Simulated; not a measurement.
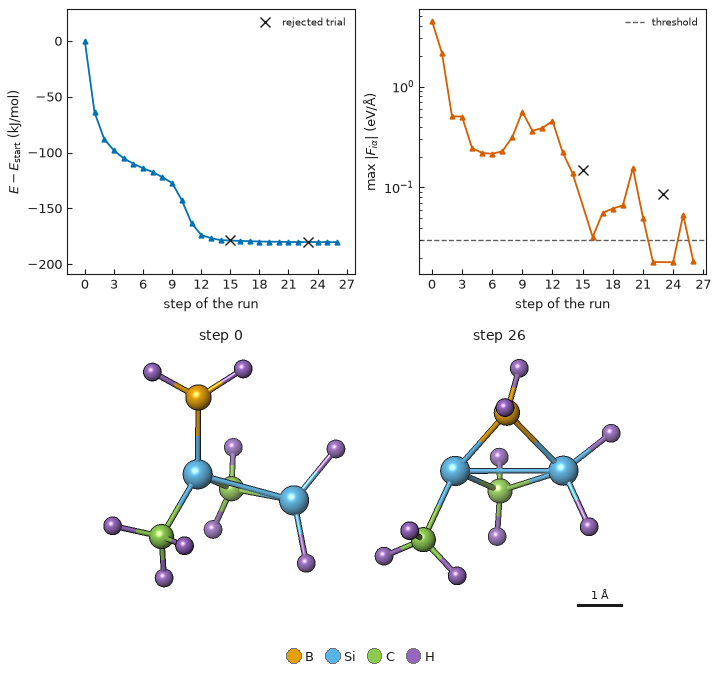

First and last geometry of a relaxation of C₂H₉BSi₂ (coarse preliminary run), with the history of the run. The picture is a ball-and-stick view, seen from a free direction.

The start comes from a force field.

Method: RKS PBE-D4/def2-SVP. Set-up: force threshold 0.03 eV/Å; at most 200 steps.

Read the history and describe the run.

It converged. An H atom moves most after the best rigid fit: 2.08 Å. By element the largest moves are H 2.08 Å, B 0.76 Å, Si 0.72 Å, C 0.38 Å. Some distances before and after: B–Si 3.413 → 2.149 Å, C–Si 1.787 → 1.946 Å, Si–Si 2.298 → 2.442 Å, C–Si 1.799 → 1.891 Å. Among the angles between lasting bonds that change: B–Si–Si 108.6° → 57.3°, Si–Si–H 113.8° → 139.4°, B–Si–C 122.1° → 101.7°. The energy falls by 180.3 kJ/mol in 24 accepted moves (26 points after the start). Largest force component: 4.5 eV/Å at the start, 0.019 eV/Å at the end. The line search rejected the trial steps at points 15, 23 of the run, counted from 0. The forces were under the threshold at step 22 (counted from 0), but the run went on from there.

| step | E − E(0), kJ/mol | largest force component, eV/Å | note |
| --- | --- | --- | --- |
| 0 | 0.00 | 4.4905 |  |
| 1 | -63.97 | 2.1535 |  |
| 2 | -88.05 | 0.5076 |  |
| 3 | -98.17 | 0.5040 |  |
| 4 | -105.15 | 0.2454 |  |
| 5 | -110.02 | 0.2198 |  |
| 6 | -114.09 | 0.2159 |  |
| 7 | -117.48 | 0.2278 |  |
| 8 | -122.15 | 0.3157 |  |
| 9 | -127.28 | 0.5625 |  |
| 10 | -142.73 | 0.3645 |  |
| 11 | -163.18 | 0.3889 |  |
| 12 | -173.87 | 0.4555 |  |
| 13 | -176.69 | 0.2248 |  |
| 14 | -178.48 | 0.1375 |  |
| 15 | -178.26 | 0.1504 | rejected |
| 16 | -179.19 | 0.0322 |  |
| 17 | -179.46 | 0.0562 |  |
| 18 | -179.73 | 0.0617 |  |
| 19 | -179.91 | 0.0664 |  |
| 20 | -179.98 | 0.1554 |  |
| 21 | -180.16 | 0.0502 |  |
| 22 | -180.23 | 0.0182 |  |
| 23 | -180.23 | 0.0868 | rejected |
| 24 | -180.28 | 0.0181 |  |
| 25 | -180.28 | 0.0534 |  |
| 26 | -180.30 | 0.0188 |  |

Cost: the run behind this (14 atoms in its input) took 42 s of wall time on 4 threads of Arm Neoverse V1. Command: `dft run in.yaml --threads 4 --pin off --events-out ev --progress --plain --max-ram 10444MiB`. The host was shared with other jobs. The program was a development build.
